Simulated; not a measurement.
Molecular dynamics of C$_{2}$H$_{4}$BNO (part 2 of 2)

The same run, continued: C$_{2}$H$_{4}$BNO; UKS revPBE-d3bj/def2-SVP. The geometry comes from this level: PBE0-D4/def2-TZVP.

Geometry of the input (Å):
```
B  1.0112  0.8760  -1.2561
C  0.3383  -0.1219  -0.3046
O  0.3590  -0.6341  -1.4557
N  -0.0284  -0.6769  0.8205
C  -1.0709  -0.6966  1.5193
H  0.3286  1.7467  -1.7094
H  2.2039  0.8870  -1.3118
H  -1.9945  -0.2056  1.2087
H  -1.0586  -1.2209  2.4720
```

Trajectory as extended XYZ, continued
```
9
Properties=species:S:1:pos:R:3:forces:R:3 step=9 time_fs=9.0 energy=-6344.01638 temperature=437.7
B     1.0907    0.8709   -1.1816   -0.4474   2.2479  -3.3811
C     0.3924   -0.1290   -0.3005   -0.6065  -0.9431  -1.6041
O     0.2632   -0.6229   -1.4954    0.5434   0.3108   0.6317
N    -0.0551   -0.6759    0.7728   -1.6335  -0.1049   3.5560
C    -1.0913   -0.7206    1.5656   -0.7402   0.2956  -3.5839
H     0.3161    1.8163   -1.7467    0.9090  -1.0439   1.3240
H     2.2125    0.9243   -1.7405   -0.2986  -0.3481   1.1471
H    -2.1720   -0.4187    1.1310    2.0286   0.0022   1.0508
H    -1.0820   -1.3091    2.4693    0.2451  -0.4166   0.8596
9
Properties=species:S:1:pos:R:3:forces:R:3 step=10 time_fs=10.0 energy=-6344.15348 temperature=562.4
B     1.1041    0.8785   -1.1864   -1.2099   1.7908  -2.7578
C     0.3961   -0.1374   -0.2970   -0.4596  -0.7215  -2.1891
O     0.2545   -0.6220   -1.5026    0.6342   0.4701   1.0127
N    -0.0594   -0.6787    0.7757   -1.3973  -0.0601   3.2130
C    -1.0957   -0.7269    1.5623   -0.1026  -0.0590  -2.8824
H     0.3109    1.8225   -1.7137    0.9641  -1.0112   1.2263
H     2.1987    0.9207   -1.7458    0.1145  -0.3214   0.9400
H    -2.1417   -0.4423    1.1612    1.1946   0.3133   0.6162
H    -1.0767   -1.3131    2.4693    0.2621  -0.4009   0.8211
9
Properties=species:S:1:pos:R:3:forces:R:3 step=11 time_fs=11.0 energy=-6344.27701 temperature=682.7
B     1.1164    0.8885   -1.1932   -1.9163   1.2086  -1.9401
C     0.4002   -0.1473   -0.2954   -0.3798  -0.5009  -2.5030
O     0.2467   -0.6198   -1.5094    0.6994   0.5514   1.2918
N    -0.0647   -0.6821    0.7810   -0.9420   0.0463   2.5627
C    -1.0998   -0.7333    1.5571    1.0995  -0.7715  -1.5420
H     0.3153    1.8195   -1.6681    0.9008  -0.8296   1.0228
H     2.1885    0.9148   -1.7381    0.6150  -0.2914   0.6467
H    -2.0999   -0.4659    1.1962   -0.3240   0.7961  -0.0448
H    -1.0675   -1.3186    2.4770    0.2474  -0.2090   0.5060
9
Properties=species:S:1:pos:R:3:forces:R:3 step=13 time_fs=13.0 energy=-6344.27475 temperature=744.0
B     1.1353    0.9091   -1.2069   -2.3720  -0.3075  -0.2287
C     0.4102   -0.1692   -0.2974   -0.5192  -0.2451  -2.3822
O     0.2318   -0.6137   -1.5231    0.7450   0.6030   1.6893
N    -0.0797   -0.6881    0.7964    0.5971   0.3255   0.5043
C    -1.1050   -0.7497    1.5457    3.2164  -1.9525   1.0786
H     0.3508    1.8014   -1.5399    0.3098   0.0626   0.3331
H     2.1935    0.8801   -1.6967    1.3324  -0.2130   0.1198
H    -2.0426   -0.4836    1.2573   -3.4815   1.7363  -1.1800
H    -1.0504   -1.3197    2.4936    0.1720  -0.0092   0.0659
9
Properties=species:S:1:pos:R:3:forces:R:3 step=14 time_fs=14.0 energy=-6344.35434 temperature=783.1
B     1.1420    0.9180   -1.2134   -1.7777  -1.2954   0.3910
C     0.4151   -0.1807   -0.3013   -0.6303  -0.1376  -2.1148
O     0.2246   -0.6121   -1.5299    0.7270   0.6019   1.8116
N    -0.0865   -0.6909    0.8049    1.5206   0.4182  -0.6769
C    -1.1041   -0.7621    1.5403    1.7278  -1.6845   1.5226
H     0.3768    1.7897   -1.4721   -0.2412   0.7901  -0.0485
H     2.2138    0.8568   -1.6747    1.2008  -0.1568   0.0641
H    -2.0586   -0.4669    1.2713   -2.6337   1.4672  -0.9019
H    -1.0423   -1.3197    2.5004    0.1065  -0.0033  -0.0473
9
Properties=species:S:1:pos:R:3:forces:R:3 step=16 time_fs=16.0 energy=-6344.33893 temperature=973.5
B     1.1506    0.9316   -1.2238    0.1552  -3.0482   0.9468
C     0.4218   -0.2080   -0.3129   -0.7451   0.2995  -1.3168
O     0.2103   -0.6078   -1.5421    0.5994   0.4917   1.7645
N    -0.0975   -0.6979    0.8223    3.4122   0.4937  -3.1009
C    -1.1001   -0.7934    1.5296   -3.0648   0.0180   1.6914
H     0.4226    1.7954   -1.3413   -1.0894   1.9221  -0.4673
H     2.2851    0.8046   -1.6310    0.0189   0.0726   0.2461
H    -2.1405   -0.3913    1.2855    0.8130   0.0267   0.0060
H    -1.0185   -1.3145    2.4974   -0.0993  -0.2761   0.2301
9
Properties=species:S:1:pos:R:3:forces:R:3 step=17 time_fs=17.0 energy=-6344.19709 temperature=868.2
B     1.1541    0.9346   -1.2277    0.5105  -3.1147   1.0405
C     0.4233   -0.2225   -0.3221   -0.7364   0.6242  -0.7263
O     0.2044   -0.6052   -1.5473    0.4775   0.3562   1.5098
N    -0.1003   -0.7011    0.8294    3.9283   0.4582  -3.9762
C    -1.1005   -0.8092    1.5266   -4.3798   0.8162   1.6515
H     0.4315    1.8224   -1.2801   -0.8563   1.6786  -0.4822
H     2.3230    0.7756   -1.6062   -0.5775   0.2196   0.2951
H    -2.1828   -0.3455    1.2913    1.8825  -0.6254   0.2494
H    -0.9995   -1.3137    2.4937   -0.2488  -0.4128   0.4384
9
Properties=species:S:1:pos:R:3:forces:R:3 step=19 time_fs=19.0 energy=-6344.00519 temperature=663.0
B     1.1595    0.9321   -1.2336    0.1004  -2.0609   1.3799
C     0.4267   -0.2518   -0.3405   -0.6515   1.3662   0.5297
O     0.1942   -0.6003   -1.5538    0.2081   0.0373   0.6424
N    -0.0983   -0.7084    0.8346    3.4564   0.1257  -4.2496
C    -1.1107   -0.8393    1.5243   -4.1315   1.6068   1.4976
H     0.4428    1.9139   -1.1727    0.2300   0.1279  -0.5703
H     2.3704    0.7220   -1.5616   -1.2043   0.4228   0.2267
H    -2.2118   -0.2813    1.3118    2.4457  -1.2831   0.3348
H    -0.9784   -1.3261    2.5053   -0.4533  -0.3427   0.2089
9
Properties=species:S:1:pos:R:3:forces:R:3 step=20 time_fs=20.0 energy=-6343.99168 temperature=688.8
B     1.1610    0.9273   -1.2332   -0.2095  -1.4648   1.6237
C     0.4286   -0.2659   -0.3482   -0.6386   1.7143   1.1496
O     0.1893   -0.5979   -1.5561    0.0907  -0.1015   0.1473
N    -0.0942   -0.7104    0.8337    2.6969  -0.1510  -3.8651
C    -1.1202   -0.8523    1.5250   -3.0554   1.8093   1.1772
H     0.4570    1.9667   -1.1254    0.6251  -0.6348  -0.6733
H     2.3762    0.6968   -1.5342   -1.2226   0.4683   0.1204
H    -2.1910   -0.2632    1.3235    2.2331  -1.3737   0.3018
H    -0.9731   -1.3366    2.5120   -0.5198  -0.2661   0.0185
9
Properties=species:S:1:pos:R:3:forces:R:3 step=21 time_fs=21.0 energy=-6344.01432 temperature=814.5
B     1.1601    0.9208   -1.2297   -0.5850  -0.9697   1.8865
C     0.4309   -0.2788   -0.3549   -0.6910   1.9850   1.7337
O     0.1839   -0.5955   -1.5581    0.0028  -0.2076  -0.3346
N    -0.0890   -0.7120    0.8299    1.7639  -0.4616  -3.2659
C    -1.1317   -0.8660    1.5264   -1.5854   1.8964   0.6571
H     0.4783    2.0135   -1.0817    0.8246  -1.2013  -0.7774
H     2.3620    0.6704   -1.4966   -0.9309   0.4665  -0.0621
H    -2.1552   -0.2588    1.3332    1.7514  -1.2821   0.2433
H    -0.9716   -1.3518    2.5136   -0.5505  -0.2256  -0.0807
9
Properties=species:S:1:pos:R:3:forces:R:3 step=23 time_fs=23.0 energy=-6343.97171 temperature=779.0
B     1.1558    0.9080   -1.2160   -1.5488  -0.1835   2.2494
C     0.4362   -0.2992   -0.3633   -0.8756   2.2534   2.5270
O     0.1735   -0.5890   -1.5610   -0.0491  -0.2606  -1.1240
N    -0.0734   -0.7184    0.8128   -0.1800  -1.0674  -1.7208
C    -1.1534   -0.8926    1.5290    2.7023   0.9956  -0.2619
H     0.5353    2.0828   -1.0190    0.8555  -1.8586  -0.8933
H     2.3049    0.6267   -1.4132    0.2886   0.2897  -0.4852
H    -2.0403   -0.2789    1.3582   -0.6972   0.0417  -0.1608
H    -0.9809   -1.3932    2.5050   -0.4958  -0.2103  -0.1304
9
Properties=species:S:1:pos:R:3:forces:R:3 step=24 time_fs=24.0 energy=-6343.82496 temperature=664.6
B     1.1521    0.9009   -1.2063   -1.9860   0.0626   2.2884
C     0.4359   -0.3068   -0.3645   -0.9255   2.2755   2.6226
O     0.1685   -0.5848   -1.5629   -0.0410  -0.2160  -1.3125
N    -0.0669   -0.7234    0.8032   -0.8866  -1.3016  -1.0571
C    -1.1611   -0.9034    1.5285    5.0445  -0.1779  -0.3282
H     0.5737    2.0956   -1.0026    0.7179  -1.9243  -0.8889
H     2.2737    0.6073   -1.3775    1.0091   0.1339  -0.6496
H    -1.9849   -0.2930    1.3693   -2.4925   1.3175  -0.4846
H    -0.9939   -1.4202    2.4973   -0.4399  -0.1697  -0.1901
9
Properties=species:S:1:pos:R:3:forces:R:3 step=26 time_fs=26.0 energy=-6343.85455 temperature=663.1
B     1.1400    0.8889   -1.1826   -1.4641  -0.4130   1.9673
C     0.4320   -0.3199   -0.3636   -0.9350   2.2123   2.0646
O     0.1538   -0.5777   -1.5707    0.0326  -0.0147  -1.1614
N    -0.0584   -0.7347    0.7831   -1.8678  -1.7305   0.1875
C    -1.1646   -0.9267    1.5248    5.7102  -0.2585  -0.9776
H     0.6724    2.0643   -0.9906    0.1049  -1.2554  -0.7445
H     2.2445    0.5632   -1.3319    1.3693   0.0269  -0.7188
H    -1.9512   -0.2797    1.3720   -2.7323   1.6228  -0.4806
H    -1.0374   -1.4729    2.4777   -0.2178  -0.1900  -0.1364
9
Properties=species:S:1:pos:R:3:forces:R:3 step=27 time_fs=27.0 energy=-6344.01785 temperature=824.4
B     1.1313    0.8835   -1.1687   -0.4595  -1.2352   1.6010
C     0.4281   -0.3242   -0.3608   -0.8468   2.1677   1.3553
O     0.1480   -0.5742   -1.5767    0.1053   0.1353  -0.8620
N    -0.0555   -0.7413    0.7717   -2.3139  -1.9663   0.9659
C    -1.1604   -0.9398    1.5231    4.1136   1.1482  -1.6100
H     0.7274    2.0332   -0.9981   -0.3553  -0.4611  -0.5884
H     2.2512    0.5482   -1.3193    0.9256   0.1041  -0.6255
H    -1.9724   -0.2488    1.3640   -1.1022   0.3259  -0.1402
H    -1.0652   -1.4963    2.4707   -0.0668  -0.2186  -0.0963
9
Properties=species:S:1:pos:R:3:forces:R:3 step=29 time_fs=29.0 energy=-6343.93659 temperature=671.9
B     1.1144    0.8675   -1.1400    1.5965  -3.2617   0.7867
C     0.4169   -0.3282   -0.3541   -0.5666   2.0807  -0.3760
O     0.1389   -0.5671   -1.5935    0.2501   0.4215   0.0134
N    -0.0518   -0.7560    0.7524   -2.9147  -2.4380   2.3167
C    -1.1443   -0.9649    1.5167    1.6824   3.1217  -2.2334
H     0.8290    1.9724   -1.0279   -1.1912   1.5744  -0.2820
H     2.2818    0.5285   -1.3109   -0.1320   0.2490  -0.3516
H    -2.0129   -0.1823    1.3390    1.0850  -1.5933   0.3581
H    -1.1192   -1.5398    2.4616    0.1906  -0.1544  -0.2319
9
Properties=species:S:1:pos:R:3:forces:R:3 step=30 time_fs=30.0 energy=-6343.86408 temperature=616.7
B     1.1086    0.8564   -1.1261    2.1709  -3.5867   0.4849
C     0.4111   -0.3282   -0.3530   -0.4881   1.9993  -0.9521
O     0.1338   -0.5628   -1.6025    0.2827   0.4869   0.4102
N    -0.0525   -0.7650    0.7458   -2.8871  -2.5603   2.5445
C    -1.1336   -0.9731    1.5107    0.9350   3.4098  -2.0739
H     0.8662    1.9602   -1.0454   -1.3236   2.0220  -0.2295
H     2.2956    0.5205   -1.3121   -0.4759   0.2664  -0.2280
H    -2.0192   -0.1624    1.3328    1.4755  -1.9631   0.4293
H    -1.1450   -1.5618    2.4539    0.3106  -0.0744  -0.3855
```

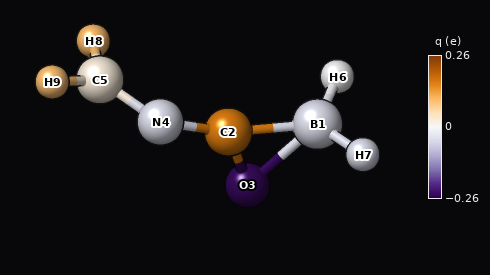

Mulliken charges, as the colour of each atom (ball-and-stick view, seen at a tilt; atoms are numbered from 1 in the order of the input). By element: B −0.04, C +0.02 to +0.16, O −0.24, N −0.04 and H −0.04 to +0.10 e.

Key numbers

```csv
quantity,value
outcome,finished
mean temperature over the second half,761 K
trajectory,"30 steps, 30 fs"
ensemble,nvt_langevin
temperature in the input,1000 K
time step,1 fs
potential energy (last step),−6343.8641 eV
mean-field energy (last step),−6343.4777 eV
dispersion energy (last step),−0.3864 eV
SCF solution under orbital rotations (last step),stable
largest force (length of the vector) (last step),4.622 eV/Å
dipole moment (last step),4.31 D
wall time,55 s (CPU time 1.8 min)
peak memory,0.13 GiB
```

So short a trajectory is not equilibrated. The logged temperature at the start can lie below the typed one, since it is counted over all degrees of freedom.

Hardware used: 2 threads of Arm Neoverse V2. The host was shared, and the program was a development build.
